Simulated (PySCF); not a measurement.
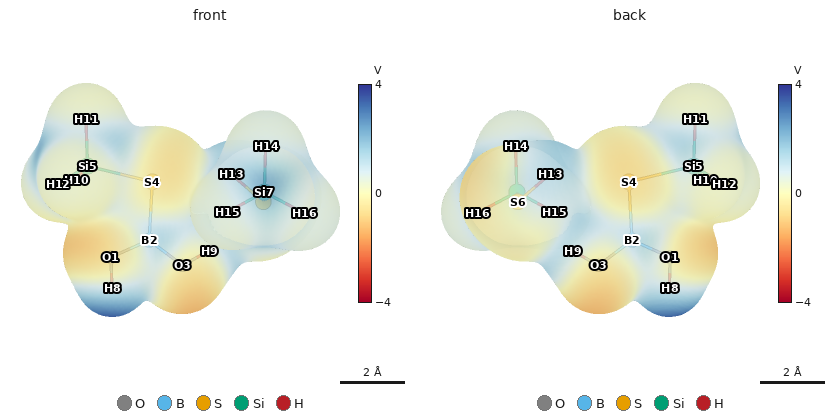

Figure. BH₅O₂SSi···H₄SSi. The molecular electrostatic potential painted on the density surface at 0.004 e/bohr³, seen from the front and from behind; red is negative and blue positive.

Geometry: PBE0-D3(BJ)/def2-SVP.

The calculation used PBE0/pcSseg-1, SCF density, gas phase, non-relativistic in PySCF 2.14.0.

```xyz
16

O     1.3284   -1.5393   -1.5345
B     0.2906   -0.7505   -1.1501
O    -0.2878    0.1004   -2.0210
S    -0.2666   -0.8989    0.6049
Si    1.0797   -2.4439    1.2780
S    -2.4915    1.8035   -0.2974
Si   -0.8224    2.9001    0.5406
H     1.5550   -1.4066   -2.4623
H    -1.0269    0.6243   -1.6634
H     2.4991   -1.9974    1.2141
H     0.6975   -2.6767    2.7014
H     0.8922   -3.7009    0.5022
H    -2.3465    0.7367    0.5262
H    -0.9347    2.9451    2.0252
H     0.4854    2.3123    0.1396
H    -0.9601    4.2679   -0.0338
```

Q: Where is the surface potential most negative and most positive?

A: The most negative region (about −1.2 V) lies over O3, the most positive (about +3.2 V) over H8. O3 is a likely acceptor of a hydrogen bond.

Q: What dipole moment does the calculation give?

A: Its dipole moment is 1.18 D.

Timing: the PBE0/pcSseg-1 NMR shielding run behind this (16 atoms in its input) took 30 s (wall time) on one thread of Intel Xeon 6975P-C, with a peak memory of 1 GiB. The host was shared, so the time is rough.
